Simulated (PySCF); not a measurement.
# Atomic calculation, with input and output: Cu²⁺

Cu²⁺, configuration 1s2 2s2 2p6 3s2 3p6 3d8 4p1, multiplicity 4. Computed at this level: unrestricted PBE, aug-cc-pVDZ-PP with ECP10, scalar-relativistic core potential (PySCF).

### The program's output (extracts)
```
damping factor = 0
level_shift factor = 0
DIIS = <class 'pyscf.scf.diis.CDIIS'>
diis_start_cycle = 1
diis_space = 10
diis_damp = 0
SCF conv_tol = 1e-09
SCF conv_tol_grad = None
number electrons alpha = 10  beta = 7
XC functionals = PBE
    J. P. Perdew, K. Burke, and M. Ernzerhof.,  Phys. Rev. Lett. 77, 3865 (1996)
    J. P. Perdew, K. Burke, and M. Ernzerhof.,  Phys. Rev. Lett. 78, 1396 (1997)
    J. P. Perdew, K. Burke, and M. Ernzerhof.,  Phys. Rev. Lett. 77, 3865 (1996)
    J. P. Perdew, K. Burke, and M. Ernzerhof.,  Phys. Rev. Lett. 78, 1396 (1997)
cycle= 1 E= -195.689448869676  delta_E= -0.012  |g|= 0.0519  |ddm|= 1.19
cycle= 2 E= -195.689099442515  delta_E= 0.000349  |g|= 0.0752  |ddm|= 0.231
cycle= 3 E= -195.689914056498  delta_E= -0.000815  |g|= 0.0023  |ddm|= 0.119
cycle= 4 E= -195.689915082702  delta_E= -1.03e-06  |g|= 0.000169  |ddm|= 0.00558
cycle= 5 E= -195.689915087912  delta_E= -5.21e-09  |g|= 4.84e-06  |ddm|= 0.00041
cycle= 6 E= -195.689915087917  delta_E= -5.12e-12  |g|= 9.16e-07  |ddm|= 1.37e-05
converged SCF energy = -195.689915087917  <S^2> = 3.7503241  2S+1 = 4.000162
```

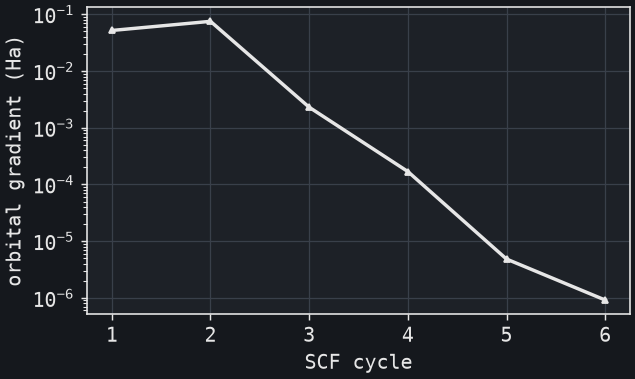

Figure 1. Convergence: orbital gradient against the SCF cycle. The residual falls almost steadily, with no more than small rises or pauses. It goes from 0.052 to 9.2×10⁻⁷ in 6 steps.

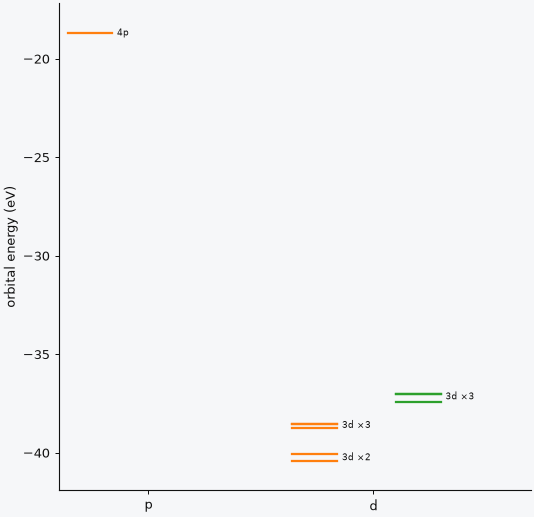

Figure 2. Orbital energies of the mean field, from the top down to −40.4 eV, by angular momentum, α spin at the left of each column and β at the right; ×n counts the orbitals under one label. Empty levels that the record names by l alone aren't drawn. The highest filled orbital is 4p α at −18.7 eV, the lowest empty one d β at −35.2 eV.

### The input
```python
from pyscf import gto, scf, dft, mp, cc
mol = gto.M(atom="Cu 0 0 0", charge=2, spin=3, symmetry="D2h",
            basis="aug-cc-pVDZ-PP",
            ecp="aug-cc-pVDZ-PP")
mf = dft.UKS(mol, xc="PBE")
mf.irrep_nelec = {'Ag': (3, 1), 'B1g': (1, 1), 'B2g': (1, 1), 'B3g': (1, 1), 'B1u': (1, 1), 'B2u': (2, 1), 'B3u': (1, 1)}
mf.kernel()
```

The script is an equivalent of what the driver set up; the driver started from orbitals of its own, so the log can be shorter than this script's would be, and it computed the properties (radii, ⟨L²⟩, response) afterwards. It held the occupations shell by shell, which the script's counts by irreducible representation don't always enforce.

### Key numbers

| quantity | value |
| --- | --- |
| outcome | converged |
| total energy (valence electrons, under a core potential) | −195.689915 hartree |
| ⟨S²⟩ | 3.750 |
| ⟨L²⟩ | 14.01 |
| SCF iterations | 6 |
| hardware | 1 CPU thread, shared host |
| CPU time | 5.9 s (integrals apart) |

### Remarks

The driver held the occupations shell by shell, and empty s levels lie below the filled 4p. This is not the ground configuration of the species. ⟨L²⟩ departs from that of the intended term, so the determinant mixes terms. Limits: unstable response matrix: no polarizability.
